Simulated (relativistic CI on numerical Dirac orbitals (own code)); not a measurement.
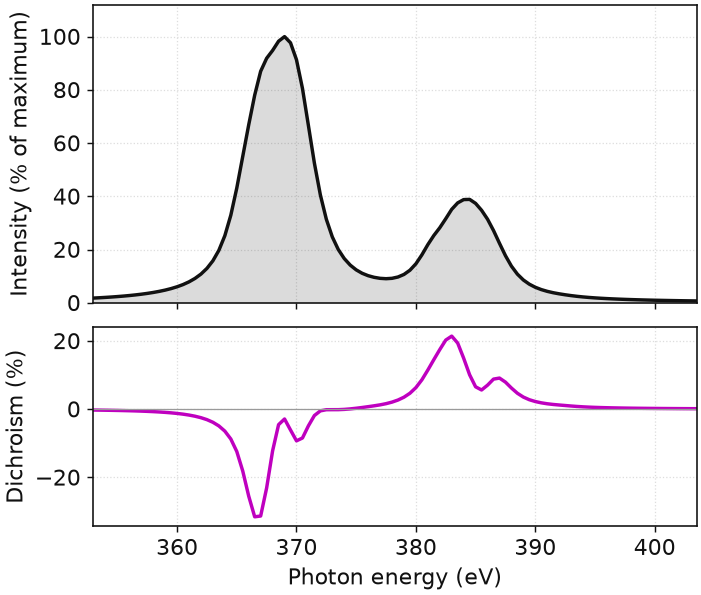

Computed core-level spectrum (absorption) of an ion of charge +3 in a field of D3d symmetry with 10Dq = 27,250, Dσ = −170, Dτ = −260 cm⁻¹. Multiplet model: relativistic Dirac–Coulomb–Breit theory, one configuration a step, Slater integrals scaled by 0.9, 300 K, Voigt broadening (Lorentzian 3 eV, Gaussian 0.4 eV full widths), computed with a radial Dirac CI code. Dichroism is for the ground state at zero temperature, magnetised by an exchange field of 10 meV on Sz.

Identify the element and the shell or line.

Answer. M₂,₃ X-ray absorption of Nb IV (Nb³⁺), initial configuration [Kr] 4d². The main maxima lie at 369.0 eV (100) and 384.3 eV (39), heights in % of the largest; the centroid is at 372.7 eV. The lower edge holds 0.71 of the intensity (branching ratio, edges parted at 378 eV, split at the minimum of the curve and uncertain by about 0.02), and the core spin-orbit splitting of the orbitals is 15.8 eV. The ground state has S = 1.00. The circular dichroism (Δm = −1 less Δm = +1) is largest at 366.5 eV, −32 % of the isotropic maximum; its integrals over the lower and upper edge are −0.037 and 0.038 of the sum over the three polarisations. The magnetised ground state has ⟨Lz⟩ = 0.13 and ⟨Sz⟩ = −0.98.

Caveat: free-ion energies, so absolute edge positions are off by a few eV from solids.
